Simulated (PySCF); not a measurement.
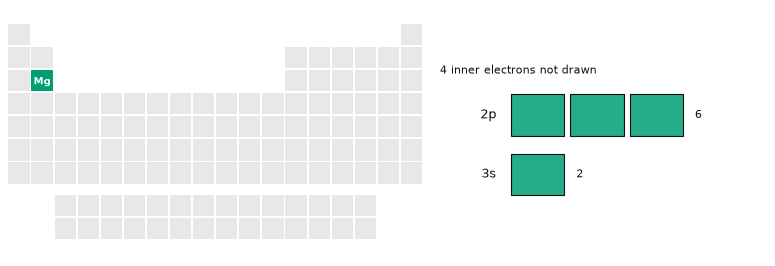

Fig. 1: Left, the place of magnesium in the periodic table; right, the outer shells of the nominal configuration: a box for each of the 2l + 1 orbitals, shaded by the share of the shell that is filled, with the electron count at the right.

Atomic calculation, with input and output: Mg

System: Mg, configuration 1s2 2s2 2p6 3s2, multiplicity 1.
Method: unrestricted PBE, Sapporo-DZP-2012, spin-free X2C-1e, Gaussian nucleus (PySCF).

## Input
```python
from pyscf import gto, scf, dft, mp, cc
import basis_set_exchange as bse
mol = gto.M(atom="Mg 0 0 0", charge=0, spin=0, symmetry="D2h",
            basis=gto.basis.parse(bse.get_basis("Sapporo-DZP-2012", elements=["Mg"], fmt="nwchem", header=False)),
            nucmod="G")
mf = dft.UKS(mol, xc="PBE").sfx2c1e()
mf.irrep_nelec = {'Ag': (3, 3), 'B1u': (1, 1), 'B2u': (1, 1), 'B3u': (1, 1)}
mf.kernel()
```

The script is an equivalent of what the driver set up; the driver started from orbitals of its own, so the log can be shorter than this script's would be, and it computed the properties (radii, ⟨L²⟩, response) afterwards. It also set what the script leaves out: hgrid = 1.2. It held the occupations shell by shell, which the script's counts by irreducible representation don't always enforce.

Hardware: 1 thread of Intel Xeon, 54 GiB of memory available, shared host.

Launched within a batch (the task file carries these settings):
```bash
OMP_NUM_THREADS=1 python <driver script> TASK.json OUT
```

## The program's output (extracts)
```
damping factor = 0
level_shift factor = 0
DIIS = <class 'pyscf.scf.diis.CDIIS'>
diis_start_cycle = 1
diis_space = 10
diis_damp = 0
SCF conv_tol = 1e-09
SCF conv_tol_grad = None
number electrons alpha = 6  beta = 6
XC functionals = PBE
    J. P. Perdew, K. Burke, and M. Ernzerhof.,  Phys. Rev. Lett. 77, 3865 (1996)
    J. P. Perdew, K. Burke, and M. Ernzerhof.,  Phys. Rev. Lett. 78, 1396 (1997)
    J. P. Perdew, K. Burke, and M. Ernzerhof.,  Phys. Rev. Lett. 77, 3865 (1996)
    J. P. Perdew, K. Burke, and M. Ernzerhof.,  Phys. Rev. Lett. 78, 1396 (1997)
cycle= 1 E= -200.060019394082  delta_E= -0.257  |g|= 0.611  |ddm|= 1.74
cycle= 2 E= -200.087850791196  delta_E= -0.0278  |g|= 0.389  |ddm|= 0.22
cycle= 3 E= -200.106971974519  delta_E= -0.0191  |g|= 0.000605  |ddm|= 0.0943
cycle= 4 E= -200.106972373774  delta_E= -3.99e-07  |g|= 8.76e-05  |ddm|= 0.00496
cycle= 5 E= -200.106972377603  delta_E= -3.83e-09  |g|= 4.37e-06  |ddm|= 0.000375
cycle= 6 E= -200.106972377606  delta_E= -2.56e-12  |g|= 1.06e-07  |ddm|= 1.12e-06
converged SCF energy = -200.106972377606  <S^2> = -5.3290705e-15  2S+1 = 1
```

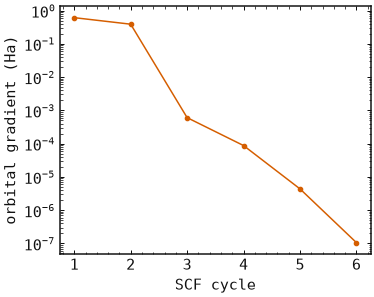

Fig. 2: Convergence: orbital gradient against the SCF cycle. The residual falls at every step. It goes from 0.61 to 1.1×10⁻⁷ in 6 steps.

## What the run reported

- outcome: converged
- total energy: −200.106972 hartree
- SCF iterations: 6

## What is odd here

The input is odd on purpose: grid misses charge; radial grid too coarse. The program ran to the end. Its numbers are those of this setting; this run alone doesn't show how far the oddity moves them.

Run time: the PySCF run behind this took 0.02 s of wall time on one thread of Intel Xeon 6975P-C. The machine was shared, so the time is rough. Work shared with other runs, such as the integrals, isn't counted.
